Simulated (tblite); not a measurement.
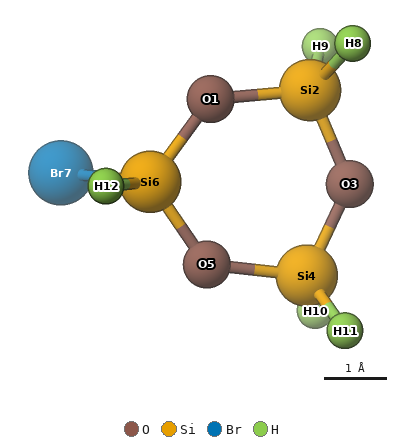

Figure 1. The structure as given in the input (ball-and-stick view, seen on its broad side; atoms are numbered from 1 in the order of the input). Bond lengths as drawn: Br–Si 2.19 Å, H–Si 1.47 to 1.50 Å and O–Si 1.64 to 1.68 Å.

# Si₃H₅BrO₃: geometry relaxation (part 1 of 3)

Si₃H₅BrO₃, computed with GFN2-xTB geometry optimisation, gas phase (tblite 0.8.0).

Input file
```
{"job": {"kind": "relax", "xc": "GFN2-xTB", "basis": "xTB"}, "charge": 0, "multiplicity": 1}
O      0.294670    -1.513656     0.199071
Si    -1.302579    -1.108586     0.409486
O     -1.432266     0.550407     0.370308
Si    -0.354736     1.726276    -0.021132
O      1.155835     1.009553    -0.181798
Si     1.606180    -0.568039    -0.194994
Br     2.289737    -1.116978    -2.203421
H     -1.786984    -1.639643     1.723102
H     -2.114047    -1.675357    -0.699086
H     -0.755778     2.360118    -1.305925
H     -0.273019     2.734755     1.066819
H      2.700480    -0.787102     0.764053
```

The first line tells a small driver script what to run in tblite; the rest is the geometry in Å.

Run on 1 CPU thread, shared host.

Launch command:
```bash
OMP_NUM_THREADS=1 python <driver script> task.json out
```

Output
```
step      E/eV     max force
  0    -664.29673    0.987
  1    -664.37644    0.733
  2    -664.49120    0.701
  3    -664.50769    0.329
  4    -664.53148    0.349
  5    -664.54871    0.507
  6    -664.58322    0.547
  7    -664.60112    0.411
  8    -664.60815    0.211
  9    -664.61197    0.261
 10    -664.61631    0.276
 11    -664.61882    0.171
 12    -664.61991    0.066
 13    -664.62037    0.058
 14    -664.62075    0.061
 15    -664.62110    0.059
 16    -664.62130    0.030
 17    -664.62138    0.029
 18    -664.62143    0.027
 19    -664.62148    0.023
 20    -664.62155    0.029
 21    -664.62166    0.033
 22    -664.62178    0.034
 23    -664.62187    0.025
 24    -664.62191    0.019
 25    -664.62195    0.018
 26    -664.62201    0.030
 27    -664.62214    0.048
 28    -664.62235    0.057
 29    -664.62258    0.044
 30    -664.62272    0.019
 31    -664.62276    0.018
 32    -664.62279    0.019
 33    -664.62285    0.023
 34    -664.62293    0.024
 35    -664.62299    0.017
 36    -664.62302    0.010
 37    -664.62303    0.011
 38    -664.62304    0.012
 39    -664.62306    0.014
 40    -664.62308    0.009
 41    -664.62309    0.004
```

Trajectory as extended XYZ (Å, eV, eV/Å), 42 frames, from step=0 to step=41
```
12
Properties=species:S:1:pos:R:3:forces:R:3 step=0 energy=-664.29673
O     0.2947   -1.5137    0.1991    0.0580   0.9620  -0.2160
Si   -1.3026   -1.1086    0.4095   -0.0920   0.0010   0.0770
O    -1.4323    0.5504    0.3703    0.6750  -0.5830  -0.1240
Si   -0.3547    1.7263   -0.0211    0.2900   0.0680  -0.0470
O     1.1558    1.0096   -0.1818   -0.7710  -0.4010   0.0050
Si    1.6062   -0.5680   -0.1950   -0.7530   0.0760   0.5230
Br    2.2897   -1.1170   -2.2034   -0.2450   0.1260   0.2960
H    -1.7870   -1.6396    1.7231    0.5400   0.4720  -0.5630
H    -2.1140   -1.6754   -0.6991    0.5150   0.3450   0.2520
H    -0.7558    2.3601   -1.3059    0.2570  -0.5190   0.4020
H    -0.2730    2.7348    1.0668    0.0870  -0.6600  -0.2870
H     2.7005   -0.7871    0.7641   -0.5610   0.1130  -0.3180
12
Properties=species:S:1:pos:R:3:forces:R:3 step=1 energy=-664.37644
O     0.2955   -1.4999    0.1960   -0.1370   0.6430  -0.1160
Si   -1.3039   -1.1086    0.4106    0.0080   0.0620  -0.0010
O    -1.4226    0.5421    0.3685    0.5760  -0.3770  -0.1080
Si   -0.3506    1.7272   -0.0218    0.1640  -0.0970  -0.0260
O     1.1448    1.0038   -0.1817   -0.6080  -0.2130  -0.0050
Si    1.5954   -0.5670   -0.1875   -0.4760   0.0660   0.2730
Br    2.2862   -1.1152   -2.1992   -0.2610   0.1420   0.3420
H    -1.7793   -1.6329    1.7151    0.4790   0.3910  -0.3930
H    -2.1067   -1.6704   -0.6955    0.4400   0.2780   0.1540
H    -0.7521    2.3527   -1.3002    0.2130  -0.4510   0.2830
H    -0.2718    2.7253    1.0627    0.0920  -0.5520  -0.1730
H     2.6925   -0.7855    0.7595   -0.4880   0.1080  -0.2320
12
Properties=species:S:1:pos:R:3:forces:R:3 step=2 energy=-664.49120
O     0.2882   -1.4585    0.1883   -0.5310  -0.4350   0.1420
Si   -1.3040   -1.1051    0.4110    0.1670   0.1370  -0.2070
O    -1.3866    0.5177    0.3618    0.0540   0.2630  -0.0050
Si   -0.3398    1.7222   -0.0235   -0.3050  -0.2620   0.0500
O     1.1064    0.9896   -0.1820    0.2360   0.1000  -0.0940
Si    1.5645   -0.5628   -0.1693    0.2900   0.2320  -0.3560
Br    2.2702   -1.1065   -2.1784   -0.2540   0.1400   0.3020
H    -1.7494   -1.6083    1.6899    0.2420   0.1080   0.2380
H    -2.0792   -1.6529   -0.6854    0.1470   0.0450  -0.2190
H    -0.7387    2.3245   -1.2820    0.0490  -0.2120  -0.1500
H    -0.2661    2.6907    1.0514    0.0980  -0.1920   0.2060
H     2.6620   -0.7788    0.7447   -0.1900   0.0760   0.0910
12
Properties=species:S:1:pos:R:3:forces:R:3 step=3 energy=-664.50769
O     0.2816   -1.4624    0.1897   -0.1170  -0.2460   0.0360
Si   -1.3021   -1.1034    0.4085    0.0510   0.0780  -0.1120
O    -1.3848    0.5200    0.3616   -0.0360   0.1870   0.0190
Si   -0.3432    1.7192   -0.0230   -0.1750  -0.1550   0.0310
O     1.1082    0.9900   -0.1832    0.1750   0.1330  -0.0910
Si    1.5668   -0.5596   -0.1728   -0.0250   0.0490  -0.1780
Br    2.2665   -1.1045   -2.1741   -0.2170   0.1060   0.1900
H    -1.7454   -1.6061    1.6920    0.2420   0.1340   0.1780
H    -2.0764   -1.6517   -0.6878    0.1290   0.0520  -0.2200
H    -0.7376    2.3209   -1.2833    0.0490  -0.2060  -0.1470
H    -0.2647    2.6871    1.0535    0.0960  -0.2000   0.1860
H     2.6585   -0.7776    0.7454   -0.1700   0.0660   0.1080
12
Properties=species:S:1:pos:R:3:forces:R:3 step=4 energy=-664.53148
O     0.2718   -1.4678    0.1907    0.3270  -0.0820  -0.0790
Si   -1.2992   -1.0990    0.4027   -0.0960  -0.0050   0.0420
O    -1.3795    0.5246    0.3611   -0.3140  -0.0630   0.1000
Si   -0.3505    1.7112   -0.0217    0.1650   0.1380  -0.0400
O     1.1105    0.9924   -0.1875    0.0770   0.1770  -0.0800
Si    1.5626   -0.5544   -0.1787   -0.2990  -0.0850   0.1600
Br    2.2537   -1.0980   -2.1612   -0.1130   0.0160  -0.1150
H    -1.7292   -1.5959    1.6962    0.2110   0.1530   0.1120
H    -2.0656   -1.6463   -0.6960    0.0690   0.0460  -0.2410
H    -0.7331    2.3065   -1.2867    0.0310  -0.1670  -0.1660
H    -0.2594    2.6719    1.0600    0.0830  -0.1750   0.1710
H     2.6453   -0.7734    0.7475   -0.1410   0.0490   0.1370
12
Properties=species:S:1:pos:R:3:forces:R:3 step=5 energy=-664.54871
O     0.2680   -1.4738    0.1905    0.4460   0.0200  -0.1180
Si   -1.2981   -1.0956    0.3989   -0.1430  -0.0870   0.1050
O    -1.3809    0.5265    0.3625   -0.3620  -0.1040   0.1080
Si   -0.3529    1.7077   -0.0215    0.2760   0.2100  -0.0640
O     1.1132    0.9970   -0.1921   -0.0020   0.1650  -0.0600
Si    1.5558   -0.5510   -0.1805   -0.3630  -0.1270   0.3300
Br    2.2420   -1.0928   -2.1534   -0.0460  -0.0380  -0.2980
H    -1.7132   -1.5855    1.7012    0.1800   0.1490   0.0690
H    -2.0561   -1.6413   -0.7063    0.0470   0.0460  -0.2190
H    -0.7290    2.2926   -1.2921    0.0160  -0.1340  -0.1670
H    -0.2540    2.6573    1.0679    0.0710  -0.1420   0.1620
H     2.6326   -0.7693    0.7513   -0.1180   0.0420   0.1510
12
Properties=species:S:1:pos:R:3:forces:R:3 step=6 energy=-664.58322
O     0.2645   -1.4886    0.1886    0.4070   0.1950  -0.1310
Si   -1.2977   -1.0898    0.3916   -0.1530  -0.1810   0.1540
O    -1.3904    0.5300    0.3676   -0.2580  -0.0880   0.0580
Si   -0.3534    1.7025   -0.0225    0.2710   0.2160  -0.0660
O     1.1192    1.0107   -0.2038   -0.1140   0.0350  -0.0030
Si    1.5355   -0.5439   -0.1781   -0.2960  -0.1290   0.4410
Br    2.2140   -1.0817   -2.1423    0.0470  -0.1050  -0.5140
H    -1.6726   -1.5586    1.7148    0.0990   0.1100   0.0000
H    -2.0328   -1.6289   -0.7344    0.0220   0.0470  -0.1260
H    -0.7195    2.2579   -1.3082   -0.0130  -0.0620  -0.1330
H    -0.2399    2.6209    1.0898    0.0370  -0.0660   0.1290
H     2.6006   -0.7588    0.7633   -0.0490   0.0290   0.1920
12
Properties=species:S:1:pos:R:3:forces:R:3 step=7 energy=-664.60112
O     0.2656   -1.4959    0.1860    0.1630   0.2070  -0.0760
Si   -1.2989   -1.0887    0.3888   -0.0970  -0.1280   0.1030
O    -1.3996    0.5318    0.3714   -0.0790  -0.0480  -0.0090
Si   -0.3509    1.7015   -0.0239    0.0970   0.1300  -0.0330
O     1.1216    1.0196   -0.2111   -0.1170  -0.0850   0.0330
Si    1.5203   -0.5404   -0.1710   -0.0500  -0.0780   0.2110
Br    2.1967   -1.0761   -2.1431    0.0310  -0.0800  -0.4030
H    -1.6452   -1.5400    1.7240    0.0400   0.0600  -0.0040
H    -2.0176   -1.6202   -0.7544    0.0200   0.0440  -0.0440
H    -0.7137    2.2347   -1.3207   -0.0250  -0.0220  -0.0840
H    -0.2303    2.5968    1.1062    0.0150  -0.0250   0.0920
H     2.5794   -0.7515    0.7744    0.0040   0.0230   0.2150
12
Properties=species:S:1:pos:R:3:forces:R:3 step=8 energy=-664.60815
O     0.2675   -1.4959    0.1841   -0.0370   0.1350  -0.0220
Si   -1.3007   -1.0901    0.3891   -0.0330  -0.0290   0.0250
O    -1.4044    0.5320    0.3726    0.0340  -0.0170  -0.0480
Si   -0.3489    1.7030   -0.0249   -0.0420   0.0370  -0.0050
O     1.1209    1.0216   -0.2134   -0.0840  -0.1210   0.0420
Si    1.5150   -0.5399   -0.1659    0.1520  -0.0350  -0.0280
Br    2.1901   -1.0751   -2.1500   -0.0180  -0.0300  -0.2080
H    -1.6337   -1.5317    1.7280    0.0100   0.0230   0.0290
H    -2.0112   -1.6160   -0.7632    0.0210   0.0360  -0.0040
H    -0.7119    2.2252   -1.3273   -0.0250  -0.0070  -0.0480
H    -0.2262    2.5869    1.1145    0.0050  -0.0140   0.0640
H     2.5712   -0.7482    0.7830    0.0170   0.0220   0.2020
12
Properties=species:S:1:pos:R:3:forces:R:3 step=9 energy=-664.61197
O     0.2681   -1.4932    0.1828   -0.1060   0.0780   0.0010
Si   -1.3023   -1.0913    0.3899    0.0140   0.0360  -0.0210
O    -1.4062    0.5316    0.3722    0.0720   0.0060  -0.0600
Si   -0.3487    1.7047   -0.0255   -0.0940  -0.0250   0.0100
O     1.1190    1.0200   -0.2134   -0.0570  -0.1100   0.0380
Si    1.5160   -0.5408   -0.1642    0.2200  -0.0220  -0.1380
Br    2.1875   -1.0755   -2.1576   -0.0490   0.0030  -0.0730
H    -1.6294   -1.5282    1.7303   -0.0030   0.0050   0.0480
H    -2.0087   -1.6139   -0.7667    0.0170   0.0280   0.0110
H    -0.7119    2.2218   -1.3310   -0.0200  -0.0030  -0.0200
H    -0.2246    2.5832    1.1191   -0.0010  -0.0160   0.0400
H     2.5687   -0.7465    0.7906    0.0070   0.0220   0.1650
12
Properties=species:S:1:pos:R:3:forces:R:3 step=10 energy=-664.61631
O     0.2678   -1.4878    0.1810   -0.1000   0.0160   0.0070
Si   -1.3040   -1.0922    0.3907    0.0610   0.0860  -0.0470
O    -1.4070    0.5311    0.3705    0.0630   0.0310  -0.0580
Si   -0.3500    1.7065   -0.0260   -0.0970  -0.0760   0.0170
O     1.1154    1.0159   -0.2125   -0.0170  -0.0760   0.0230
Si    1.5212   -0.5429   -0.1646    0.2040  -0.0140  -0.1860
Br    2.1836   -1.0762   -2.1685   -0.0700   0.0310   0.0590
H    -1.6248   -1.5242    1.7338   -0.0140  -0.0070   0.0480
H    -2.0055   -1.6108   -0.7705    0.0050   0.0140   0.0220
H    -0.7124    2.2179   -1.3357   -0.0120   0.0010   0.0180
H    -0.2229    2.5787    1.1252   -0.0080  -0.0240   0.0010
H     2.5661   -0.7442    0.8031   -0.0160   0.0190   0.0960
12
Properties=species:S:1:pos:R:3:forces:R:3 step=11 energy=-664.61882
O     0.2669   -1.4832    0.1795   -0.0280  -0.0140  -0.0060
Si   -1.3044   -1.0915    0.3907    0.0710   0.0760  -0.0310
O    -1.4068    0.5311    0.3684    0.0080   0.0350  -0.0390
Si   -0.3520    1.7066   -0.0262   -0.0420  -0.0730   0.0110
O     1.1122    1.0117   -0.2115    0.0120  -0.0400   0.0070
Si    1.5272   -0.5448   -0.1672    0.1150  -0.0110  -0.1260
Br    2.1796   -1.0761   -2.1753   -0.0610   0.0330   0.0870
H    -1.6213   -1.5211    1.7368   -0.0150  -0.0040   0.0210
H    -2.0030   -1.6082   -0.7729   -0.0060   0.0060   0.0260
H    -0.7128    2.2148   -1.3385   -0.0070   0.0050   0.0400
H    -0.2217    2.5746    1.1294   -0.0140  -0.0300  -0.0260
H     2.5636   -0.7421    0.8134   -0.0340   0.0150   0.0370
12
Properties=species:S:1:pos:R:3:forces:R:3 step=12 energy=-664.61991
O     0.2665   -1.4811    0.1785    0.0330  -0.0180  -0.0190
Si   -1.3034   -1.0900    0.3902    0.0540   0.0370  -0.0050
O    -1.4066    0.5316    0.3668   -0.0420   0.0240  -0.0220
Si   -0.3533    1.7054   -0.0261    0.0150  -0.0410  -0.0010
O     1.1109    1.0092   -0.2111    0.0220  -0.0150  -0.0020
Si    1.5309   -0.5458   -0.1700    0.0320  -0.0080  -0.0350
Br    2.1764   -1.0754   -2.1768   -0.0370   0.0180   0.0420
H    -1.6194   -1.5193    1.7383   -0.0120   0.0050  -0.0080
H    -2.0016   -1.6066   -0.7736   -0.0100   0.0050   0.0290
H    -0.7129    2.2130   -1.3391   -0.0060   0.0100   0.0410
H    -0.2213    2.5717    1.1309   -0.0150  -0.0270  -0.0320
H     2.5613   -0.7408    0.8186   -0.0360   0.0110   0.0120
12
Properties=species:S:1:pos:R:3:forces:R:3 step=13 energy=-664.62037
O     0.2669   -1.4808    0.1778    0.0500  -0.0140  -0.0220
Si   -1.3020   -1.0887    0.3899    0.0330   0.0070   0.0090
O    -1.4073    0.5322    0.3658   -0.0550   0.0110  -0.0140
Si   -0.3535    1.7041   -0.0261    0.0370  -0.0190  -0.0080
O     1.1109    1.0081   -0.2111    0.0210  -0.0010  -0.0050
Si    1.5326   -0.5462   -0.1715   -0.0110  -0.0040   0.0230
Br    2.1745   -1.0747   -2.1763   -0.0160   0.0030  -0.0080
H    -1.6188   -1.5184    1.7386   -0.0060   0.0110  -0.0230
H    -2.0011   -1.6060   -0.7734   -0.0070   0.0070   0.0310
H    -0.7130    2.2123   -1.3385   -0.0060   0.0120   0.0330
H    -0.2213    2.5699    1.1308   -0.0130  -0.0220  -0.0260
H     2.5596   -0.7401    0.8205   -0.0270   0.0080   0.0100
12
Properties=species:S:1:pos:R:3:forces:R:3 step=14 energy=-664.62075
O     0.2680   -1.4811    0.1769    0.0410  -0.0110  -0.0190
Si   -1.3002   -1.0876    0.3898    0.0130  -0.0120   0.0130
O    -1.4089    0.5330    0.3648   -0.0450  -0.0020  -0.0120
Si   -0.3530    1.7027   -0.0262    0.0360  -0.0050  -0.0100
O     1.1114    1.0073   -0.2112    0.0170   0.0100  -0.0060
Si    1.5338   -0.5465   -0.1724   -0.0310  -0.0010   0.0520
Br    2.1727   -1.0741   -2.1759    0.0000  -0.0070  -0.0430
H    -1.6185   -1.5176    1.7384    0.0000   0.0150  -0.0290
H    -2.0010   -1.6053   -0.7726   -0.0030   0.0080   0.0330
H    -0.7132    2.2122   -1.3373   -0.0060   0.0150   0.0210
H    -0.2217    2.5682    1.1301   -0.0090  -0.0150  -0.0150
H     2.5579   -0.7394    0.8220   -0.0130   0.0050   0.0140
12
Properties=species:S:1:pos:R:3:forces:R:3 step=15 energy=-664.62110
O     0.2697   -1.4816    0.1757    0.0130  -0.0110  -0.0090
Si   -1.2981   -1.0866    0.3899   -0.0050  -0.0180   0.0090
O    -1.4114    0.5338    0.3635   -0.0160  -0.0130  -0.0130
Si   -0.3520    1.7011   -0.0266    0.0180   0.0020  -0.0080
O     1.1123    1.0067   -0.2113    0.0140   0.0170  -0.0060
Si    1.5350   -0.5469   -0.1726   -0.0320   0.0020   0.0490
Br    2.1710   -1.0737   -2.1766    0.0080  -0.0100  -0.0520
H    -1.6183   -1.5167    1.7379    0.0060   0.0150  -0.0250
H    -2.0010   -1.6046   -0.7711    0.0010   0.0050   0.0290
H    -0.7136    2.2125   -1.3359   -0.0040   0.0160   0.0080
H    -0.2222    2.5664    1.1294   -0.0040  -0.0070  -0.0020
H     2.5560   -0.7387    0.8242    0.0010   0.0010   0.0190
12
Properties=species:S:1:pos:R:3:forces:R:3 step=16 energy=-664.62130
O     0.2708   -1.4822    0.1748   -0.0100  -0.0120   0.0000
Si   -1.2968   -1.0862    0.3900   -0.0100  -0.0130   0.0010
O    -1.4132    0.5341    0.3623    0.0110  -0.0150  -0.0160
Si   -0.3512    1.7001   -0.0269   -0.0020   0.0020  -0.0040
O     1.1132    1.0064   -0.2115    0.0100   0.0160  -0.0040
Si    1.5356   -0.5471   -0.1722   -0.0170   0.0030   0.0210
Br    2.1699   -1.0736   -2.1781    0.0060  -0.0040  -0.0290
H    -1.6182   -1.5158    1.7372    0.0080   0.0110  -0.0120
H    -2.0011   -1.6041   -0.7696   -0.0010   0.0000   0.0200
H    -0.7140    2.2131   -1.3349   -0.0020   0.0160   0.0000
H    -0.2226    2.5652    1.1289   -0.0010  -0.0040   0.0050
H     2.5550   -0.7381    0.8263    0.0070   0.0000   0.0170
12
Properties=species:S:1:pos:R:3:forces:R:3 step=17 energy=-664.62138
O     0.2711   -1.4826    0.1744   -0.0150  -0.0100   0.0020
Si   -1.2964   -1.0862    0.3901   -0.0060  -0.0060  -0.0030
O    -1.4138    0.5340    0.3615    0.0210  -0.0120  -0.0170
Si   -0.3509    1.6998   -0.0271   -0.0070   0.0010  -0.0020
O     1.1137    1.0066   -0.2115    0.0070   0.0100  -0.0030
Si    1.5357   -0.5473   -0.1717   -0.0030   0.0020  -0.0010
Br    2.1696   -1.0736   -2.1793    0.0000   0.0020  -0.0030
H    -1.6181   -1.5153    1.7368    0.0070   0.0070   0.0000
H    -2.0012   -1.6039   -0.7686   -0.0050  -0.0060   0.0100
H    -0.7142    2.2136   -1.3345   -0.0010   0.0150  -0.0010
H    -0.2228    2.5646    1.1289    0.0000  -0.0040   0.0070
H     2.5547   -0.7379    0.8276    0.0040   0.0000   0.0110
12
Properties=species:S:1:pos:R:3:forces:R:3 step=18 energy=-664.62143
O     0.2710   -1.4829    0.1742   -0.0090  -0.0070   0.0010
Si   -1.2964   -1.0864    0.3901   -0.0020  -0.0030  -0.0040
O    -1.4136    0.5336    0.3608    0.0210  -0.0070  -0.0160
Si   -0.3509    1.6997   -0.0272   -0.0040   0.0030  -0.0020
O     1.1140    1.0069   -0.2117    0.0040   0.0030  -0.0020
Si    1.5356   -0.5473   -0.1714    0.0040   0.0010  -0.0110
Br    2.1695   -1.0737   -2.1800   -0.0050   0.0050   0.0120
H    -1.6178   -1.5149    1.7366    0.0050   0.0050   0.0090
H    -2.0013   -1.6039   -0.7680   -0.0100  -0.0100   0.0020
H    -0.7144    2.2142   -1.3344   -0.0010   0.0140  -0.0010
H    -0.2229    2.5643    1.1290    0.0000  -0.0050   0.0060
H     2.5547   -0.7378    0.8284   -0.0020   0.0010   0.0050
12
Properties=species:S:1:pos:R:3:forces:R:3 step=19 energy=-664.62148
O     0.2708   -1.4834    0.1741    0.0020  -0.0010  -0.0010
Si   -1.2965   -1.0867    0.3900    0.0030  -0.0030  -0.0030
O    -1.4130    0.5331    0.3598    0.0150  -0.0020  -0.0140
Si   -0.3509    1.6996   -0.0274    0.0030   0.0050  -0.0030
O     1.1145    1.0072   -0.2118    0.0000  -0.0040  -0.0010
Si    1.5354   -0.5473   -0.1712    0.0070   0.0000  -0.0120
Br    2.1693   -1.0735   -2.1804   -0.0070   0.0070   0.0210
H    -1.6175   -1.5144    1.7365    0.0030   0.0020   0.0160
H    -2.0017   -1.6041   -0.7673   -0.0150  -0.0140  -0.0060
H    -0.7145    2.2150   -1.3342    0.0000   0.0130  -0.0010
H    -0.2230    2.5638    1.1292   -0.0010  -0.0050   0.0060
H     2.5545   -0.7377    0.8292   -0.0090   0.0010  -0.0030
12
Properties=species:S:1:pos:R:3:forces:R:3 step=20 energy=-664.62155
O     0.2706   -1.4842    0.1738    0.0160   0.0060  -0.0050
Si   -1.2964   -1.0872    0.3899    0.0060  -0.0040  -0.0010
O    -1.4120    0.5324    0.3580    0.0040   0.0040  -0.0110
Si   -0.3507    1.6997   -0.0278    0.0130   0.0090  -0.0040
O     1.1151    1.0077   -0.2121   -0.0060  -0.0120   0.0000
Si    1.5352   -0.5472   -0.1711    0.0060  -0.0010  -0.0070
Br    2.1687   -1.0732   -2.1805   -0.0070   0.0070   0.0230
H    -1.6168   -1.5135    1.7367    0.0010   0.0000   0.0210
H    -2.0024   -1.6047   -0.7663   -0.0190  -0.0180  -0.0130
H    -0.7147    2.2165   -1.3340    0.0010   0.0120   0.0000
H    -0.2232    2.5629    1.1296   -0.0010  -0.0050   0.0050
H     2.5540   -0.7375    0.8303   -0.0160   0.0020  -0.0100
```

The GFN2-xTB geometry optimisation behind this (12 atoms in its input) took 1.9 s of wall time on one thread of Intel Xeon Platinum 8488C. The machine was shared, so the time is rough.
